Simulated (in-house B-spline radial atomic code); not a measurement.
**Kr²⁵⁺: parity violation, electron EDM and field shifts**

How strongly does Kr²⁵⁺ (core [He] 2s2 2p6) respond to a weak charge, an electron EDM and a larger nucleus? Each constant is a sum over states, at Dirac-Hartree-Fock, with RPA, and on Brueckner orbitals.

Method: Dirac-Hartree-Fock, RPA and Brueckner orbitals, sums over states, B-spline basis. Code: an in-house B-spline radial atomic code, version 1.

## Step 1: The atom as given

```
element     : krypton (Z = 36)
charge      : +25
closed core : [He] 2s2 2p6
nucleus     : mass number 84, rms radius 4.188 fm
```

## Step 2: The run

The run's settings:

```ini
basis_form = 2
Z = 36
core_configuration = [He] 2s2 2p6
rms_radius = 4.1884
mass_number = 84
speed_of_light = 137.035999084
box_radius = 2.692
lmax = 6
intervals = 57
virtual_cutoff = 2592.0
```

The run is started by

```
> python run_mb.py task.json out
```

From the run's result record (rounded, not every field):

```text
{
  "status": "converged",
  "levels_used [hartree]": {
    "3s1/2": [-44.28991, -44.31777],
    "4s1/2": [-23.81562, -23.82481],
    "5s1/2": [-14.85113, -14.85541],
    "3p1/2": [-42.2112, -42.24547],
    "4p1/2": [-22.96976, -22.98109],
    "5p1/2": [-14.42678, -14.4321],
    "3p3/2": [-41.72827, -41.76132],
    "4p3/2": [-22.77656, -22.78761],
    "5p3/2": [-14.32925, -14.33446],
    "3d3/2": [-38.95819, -38.99624],
    "4d3/2": [-21.74259, -21.75337],
    "5d3/2": [-13.82681, -13.83169],
    "3d5/2": [-38.86306, -38.90009],
    "4d5/2": [-21.70073, -21.7112],
    "5d5/2": [-13.80485, -13.80958]
  },
  "lowest_core_excitation [hartree]": 60.8156
}
```

Run time: 5 s. Hardware: 1 thread of Arm Neoverse V2, shared host; peak memory 0.18 GiB.

Valence levels (eV):

| state | DHF | Brueckner | shift |
| --- | --- | --- | --- |
| 3s1/2 | -1205.19 | -1205.95 | -0.758 |
| 4s1/2 | -648.056 | -648.306 | -0.250 |
| 5s1/2 | -404.120 | -404.236 | -0.116 |
| 3p1/2 | -1148.63 | -1149.56 | -0.933 |
| 4p1/2 | -625.039 | -625.347 | -0.308 |
| 5p1/2 | -392.573 | -392.717 | -0.145 |
| 3p3/2 | -1135.48 | -1136.38 | -0.899 |
| 4p3/2 | -619.782 | -620.082 | -0.300 |
| 5p3/2 | -389.919 | -390.060 | -0.142 |

## Step 3: Weak-charge mixing

The record's fields for this part:

```text
{
  "pnc": [
    ["4s1/2", "3s1/2", 0.00084896, 0.00086129, 0.00086375],
    ["3d3/2", "3s1/2", 0.0041651, 0.0042832, 0.0043058],
    ["4p1/2", "3p1/2", 0.00086638, 0.00089062, 0.00089662],
    ["3p3/2", "3p1/2", 0.004919, 0.0050384, 0.0050656],
    ["5s1/2", "3s1/2", 0.00036976, 0.00037111, 0.0003719]
  ]
}
```

Size of E1 per unit weak charge (10⁻¹¹ e bohr):

| pair of states | DHF | RPA | Brueckner + RPA |
| --- | --- | --- | --- |
| 4s1/2 – 3s1/2 | 0.0008490 | 0.0008613 | 0.0008638 |
| 3d3/2 – 3s1/2 | 0.004165 | 0.004283 | 0.004306 |
| 4p1/2 – 3p1/2 | 0.0008664 | 0.0008906 | 0.0008966 |
| 3p3/2 – 3p1/2 | 0.004919 | 0.005038 | 0.005066 |
| 5s1/2 – 3s1/2 | 0.0003698 | 0.0003711 | 0.0003719 |

## Step 4: Electron EDM and scalar-pseudoscalar coupling

The record's fields for this part:

```text
{
  "edm": [
    ["3s1/2", 12.94, 13.323, 13.399, -0.067842, -0.069788, -0.070183],
    ["4s1/2", 24.745, 25.646, 25.756, -0.12984, -0.13441, -0.13498],
    ["3p1/2", -13.667, -14.067, -14.143, 0.071643, 0.073673, 0.07407],
    ["4p1/2", -25.717, -26.652, -26.762, 0.13494, 0.13967, 0.14025]
  ]
}
```

Enhancement factor of the electron EDM:

| state | DHF | RPA | Brueckner + RPA |
| --- | --- | --- | --- |
| 3s1/2 | 12.94 | 13.32 | 13.40 |
| 4s1/2 | 24.75 | 25.65 | 25.76 |
| 3p1/2 | -13.67 | -14.07 | -14.14 |
| 4p1/2 | -25.72 | -26.65 | -26.76 |

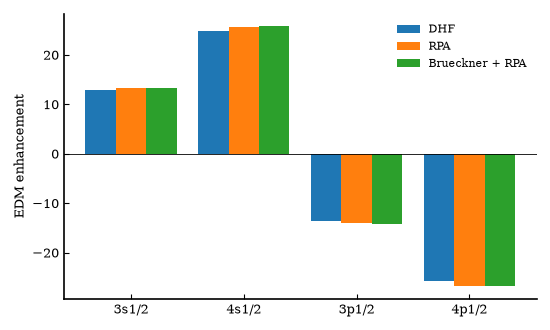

EDM enhancement by state at the three levels.

## Step 5: Field shifts

The record's fields for this part:

```text
{
  "field_shift [state, GHz/fm^2 (three levels)]": [
    ["3s1/2", 96.994, 95.495, 95.788],
    ["4s1/2", 38.412, 37.72, 37.798],
    ["3p1/2", 1.2604, -4.2709, -4.2819],
    ["4p1/2", 0.52614, -1.59, -1.5919],
    ["3p3/2", 7.8289e-05, -5.2079, -5.222],
    ["4p3/2", 3.291e-05, -2.0069, -2.0098],
    ["3d3/2", 4.8717e-08, -3.0366, -3.0436],
    ["4d3/2", 2.8337e-08, -1.12, -1.1205],
    ["3d5/2", 2.6302e-12, -2.9634, -2.9701],
    ["4d5/2", 1.0906e-11, -1.0962, -1.0967]
  ]
}
```

Field-shift constants (GHz/fm²):

| state | DHF | RPA | Brueckner + RPA |
| --- | --- | --- | --- |
| 3s1/2 | 96.99 | 95.50 | 95.79 |
| 4s1/2 | 38.41 | 37.72 | 37.80 |
| 3p1/2 | 1.260 | -4.271 | -4.282 |
| 4p1/2 | 0.5261 | -1.590 | -1.592 |
| 3p3/2 | 7.829e-05 | -5.208 | -5.222 |
| 4p3/2 | 3.291e-05 | -2.007 | -2.010 |
| 3d3/2 | 4.872e-08 | -3.037 | -3.044 |
| 4d3/2 | 2.834e-08 | -1.120 | -1.121 |

## Step 6: Outcome

| quantity | value |
| --- | --- |
| E1 (4s1/2 – 3s1/2) per unit weak charge | 0.0008638 × 10⁻¹¹ e bohr |
| EDM enhancement, 3s1/2 | 13.40 |
| atomic EDM per C_SP and nucleon, 3s1/2 | -0.07018 × 10⁻²⁰ e cm |
| field shift, 3s1/2 | 95.79 GHz/fm² |

What this shows: For 4s1/2 – 3s1/2 core polarisation (RPA) moves the amplitude by +1.5 % and the Brueckner orbitals by a further +0.29 %. The EDM enhancement of 3s1/2 is 13.4, so in that state the EDM exceeds the electron's own. These effects come from s and p1/2 electrons at the nucleus and grow steeply with Z. 3p3/2 has no density at the nucleus, so its DHF field shift is near zero; the RPA value, -5.21 GHz/fm², comes from the core's response and has the opposite sign to that of the s states. Breit, QED, the neutron skin and higher orders are left out.
